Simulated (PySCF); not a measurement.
# C₃H₁₁ClOSi₂: runs on many settings, part 2 of 2

PySCF 2.14.0. Atoms count from 0.

### 6 Nuclear shieldings: BLYP/pcSseg-1

Job settings and geometry (Å):

```
{"job": {"kind": "nmr", "xc": "BLYP", "basis": "pcSseg-1", "pop": false, "scf": {"level_shift": 0.3}}, "charge": 0, "multiplicity": 1}
C      2.604844     1.057473    -0.332274
O      1.475280     0.268698    -0.120692
Si     0.948251    -0.976784    -1.020138
C     -0.565733    -1.565038    -0.044971
Si    -1.658170    -0.205357     0.695719
C     -2.047164     1.094247    -0.654114
Cl    -2.823692     0.291845    -2.044624
H      2.679788     1.769032     0.490861
H      2.527335     1.604244    -1.275440
H      3.509585     0.445870    -0.362697
H      0.619888    -0.538376    -2.381564
H      1.971728    -2.026493    -1.127325
H     -0.243968    -2.223474     0.759750
H     -1.158933    -2.182886    -0.716777
H     -1.018549     0.516026     1.800822
H     -2.941214    -0.761501     1.146277
H     -2.737700     1.863765    -0.317973
H     -1.150335     1.575026    -1.036016
```

Level: GIAO BLYP/pcSseg-1 NMR shielding, non-relativistic, gas phase.

Output:

```text
final grid: 139528 points
cycle   1  E = -1235.0705196914  dE =  3.962e-01  |g| = 8.638e-01  |ddm| = 3.645e+00
cycle   2  E = -1235.0518498558  dE =  1.867e-02  |g| = 1.024e+00  |ddm| = 1.285e+00
cycle   3  E = -1235.2107247453  dE = -1.589e-01  |g| = 2.570e-01  |ddm| = 3.832e-01
cycle   4  E = -1235.2243809403  dE = -1.366e-02  |g| = 6.514e-02  |ddm| = 1.849e-01
cycle   5  E = -1235.2252724932  dE = -8.916e-04  |g| = 9.727e-03  |ddm| = 6.779e-02
cycle   6  E = -1235.2253084719  dE = -3.598e-05  |g| = 4.636e-03  |ddm| = 2.366e-02
cycle   7  E = -1235.2253140532  dE = -5.581e-06  |g| = 1.869e-03  |ddm| = 8.181e-03
cycle   8  E = -1235.2253150483  dE = -9.950e-07  |g| = 4.816e-04  |ddm| = 3.144e-03
cycle   9  E = -1235.2253151845  dE = -1.362e-07  |g| = 2.154e-04  |ddm| = 1.397e-03
cycle  10  E = -1235.2253152156  dE = -3.108e-08  |g| = 8.449e-05  |ddm| = 6.382e-04
cycle  11  E = -1235.2253152223  dE = -6.673e-09  |g| = 4.756e-05  |ddm| = 3.044e-04
cycle  12  E = -1235.2253152241  dE = -1.817e-09  |g| = 2.707e-05  |ddm| = 1.541e-04
cycle  13  E = -1235.2253152246  dE = -5.211e-10  |g| = 9.971e-06  |ddm| = 7.760e-05
level shift removed, Fock matrix diagonalised once more
converged SCF energy = -1235.2253152246

GIAO shielding tensors (ppm)
atom      isotropic    diamagn.    paramagn.     s11        s22        s33       span
  0 C      121.541     238.690    -117.149     92.298     94.299    178.026     85.728
  1 O      316.858     402.511     -85.653    272.635    333.891    344.048     71.414
  2 Si     344.001     882.348    -538.347    284.078    324.618    423.307    139.229
  3 C      185.173     255.993     -70.820    174.366    186.963    194.191     19.826
  4 Si     364.006     880.786    -516.779    325.341    364.468    402.211     76.870
  5 C      143.725     251.703    -107.978    119.956    130.659    180.560     60.603
  6 Cl     889.711    1146.788    -257.077    762.682    817.962   1088.490    325.808
  7 H       27.722      28.703      -0.981     23.472     25.446     34.249     10.777
  8 H       27.961      28.236      -0.275     23.823     25.641     34.418     10.595
  9 H       27.980      27.082       0.898     24.007     25.270     34.663     10.656
 10 H       26.642      31.018      -4.375     23.509     25.956     30.461      6.952
 11 H       26.624      30.001      -3.377     23.302     24.677     31.893      8.590
 12 H       31.596      31.884      -0.288     26.986     28.845     38.957     11.972
 13 H       31.710      30.673       1.037     26.859     30.136     38.134     11.275
 14 H       27.384      30.944      -3.560     24.189     25.637     32.326      8.137
 15 H       27.509      29.318      -1.809     23.687     25.678     33.162      9.475
 16 H       28.669      29.452      -0.782     22.578     27.890     35.540     12.962
 17 H       28.615      33.174      -4.559     24.706     26.592     34.548      9.842
```

Wall time 26 s (1 thread of AMD EPYC 9R45, shared host); peak memory 0.96 GiB.

The references, computed at this level on geometries of the same kind, shield at (ppm): 1H TMS 31.80, 13C TMS 178.1, 29Si TMS 319.0, 17O H2O 335.6. Their shielding less the atom's gives the shift. The references are single molecules in the gas phase, so shifts against H2O, NH3, PH3, H3PO4 or CFCl3 are not on the usual liquid scales and can be off by tens of ppm. Atoms listed in one row are averaged.

```tsv
atoms	environment	σ (ppm)	δ (ppm)
C0	methyl carbon bonded to O	121.5	56.5
C5	sp3 CH2 bonded to Cl and Si	143.7	34.3
C3	sp3 CH2 bonded to 2 Si	185.2	-7.1
H10, H11	hydrogen on a silicon bonded to C, O	26.63	5.17
H14, H15	hydrogen on a silicon bonded to 2 C	27.45	4.35
H7, H8, H9	hydrogen on a methyl carbon bonded to O	27.89	3.91
H16, H17	hydrogen on an sp3 CH2 bonded to Cl and Si	28.64	3.16
H12, H13	hydrogen on an sp3 CH2 bonded to 2 Si	31.65	0.15
O1	oxygen bonded to C, Si	316.9	18.7
Si2	silicon bonded to C, O, 2 H	344.0	-25.0
Si4	silicon bonded to 2 C, 2 H	364.0	-45.0
Cl6	chlorine bonded to C	890	–
```

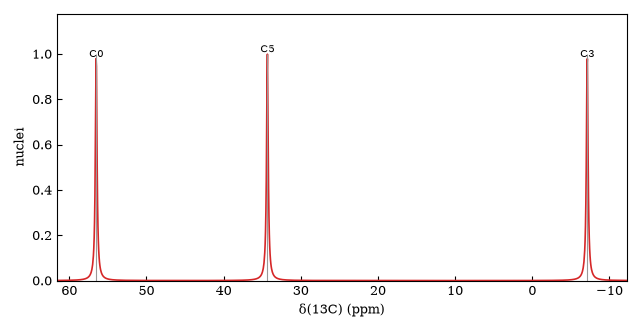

13C lines at the computed shifts, without couplings. Lines are broadened to a width of 0.25 ppm (Lorentzian).

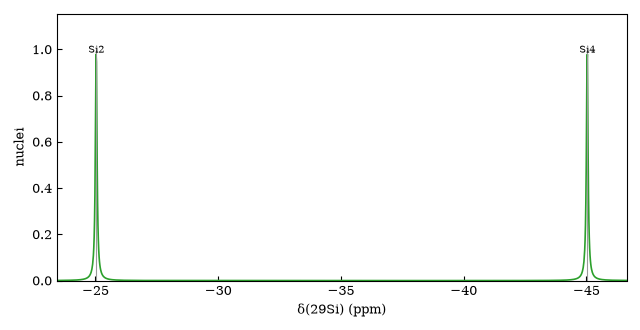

29Si lines at the computed shifts, without couplings. Lines are broadened to a width of 0.08 ppm (Lorentzian).

### 7 Run by run: electronic excitations

Excitations and ground-state properties, with basis size and wall time:

```tsv
run	lowest singlet (eV)	brightest (eV)	f	gap (eV)	α (Å³)	μ (D)	functions	time
B3LYP/pcSseg-1 in acetonitrile	6.84	7.41	0.069	7.87	17.64	2.82	195	23 s
PBE0/ANO-RCC-VDZP	6.68	7.42	0.094	7.82	14.14	2.16	165	17 s
```

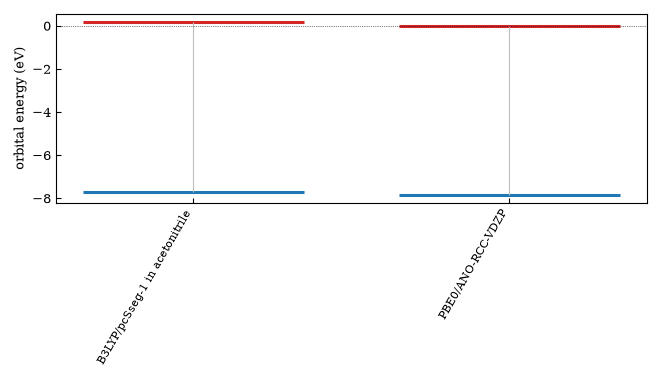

HOMO (blue) and LUMO (red) run by run.

### 8 Results

What follows sums up all 2 parts.

| quantity | value |
| --- | --- |
| largest coupling of the table (WP04/def2-SVP) | 1J(C,H) C0–H7, 208.2 Hz (mean over like pairs) |
| lowest singlet (B3LYP/pcSseg-1) | 6.84 eV (181 nm), f = 0.019 |
| brightest single state of those computed | state 4, 7.41 eV, f = 0.069 |
| lowest triplet | 6.18 eV |
| 13C shifts against TMS (BLYP/pcSseg-1) | 56.5, 34.3, -7.1 ppm |
| 1H shifts against TMS (BLYP/pcSseg-1, means over atoms taken as alike) | 5.17, 4.35, 3.91, 3.16, 0.15 ppm |
| 17O shifts against H2O (BLYP/pcSseg-1) | 18.7 ppm |
| 29Si shifts against TMS (BLYP/pcSseg-1) | -25.0, -45.0 ppm |
| shieldings of Cl (BLYP/pcSseg-1) | Cl6 889.7 ppm |
| range of the lowest singlet | 6.68 to 6.84 eV |
| property runs in this session | 5, of which 1 failed and 0 gave unsound results |

In words: Single values in the summary come from the first sound run of each kind (WP04/def2-SVP; B3LYP/pcSseg-1; BLYP/pcSseg-1), which need not be the best level. Of the pairs tabulated at WP04/def2-SVP, C0–H7 (mean over like pairs) couples most strongly (208.2 Hz; Fermi contact 207.3 Hz). Couplings across rotatable bonds belong to this one conformer; where others are populated, the observed values are averages, and the simulated multiplets take (2 J gauche + J anti)/3 across rotating chain bonds. The lowest singlet, at 6.84 eV, is HOMO→LUMO 0.80 and is weak; of the 12 states computed, the strongest absorption comes from state 4 at 7.41 eV. The lowest triplet lies 0.66 eV below the lowest singlet (triplets in Tamm-Dancoff, singlets in full TDDFT). The basis of B3LYP/pcSseg-1 has no diffuse functions, so Rydberg states are missing and the high states are unreliable. The most deshielded carbon is C0 (methyl carbon bonded to O), at 56.5 ppm: deshielded by the electronegative neighbour. At BLYP/pcSseg-1: Shielding is most anisotropic at Cl6 (span 326 ppm, paramagnetic term -257 ppm). The lowest singlet runs from 6.68 eV (PBE0/ANO-RCC-VDZP) to 6.84 eV (B3LYP/pcSseg-1 in acetonitrile), while the orbital gap spans 7.82 to 7.87 eV. Some runs use the Tamm-Dancoff approximation and others full TDDFT, which shifts states apart from functional and basis. The lowest state need not be the same one in every run. Couplings from bases without tight functions are rough.
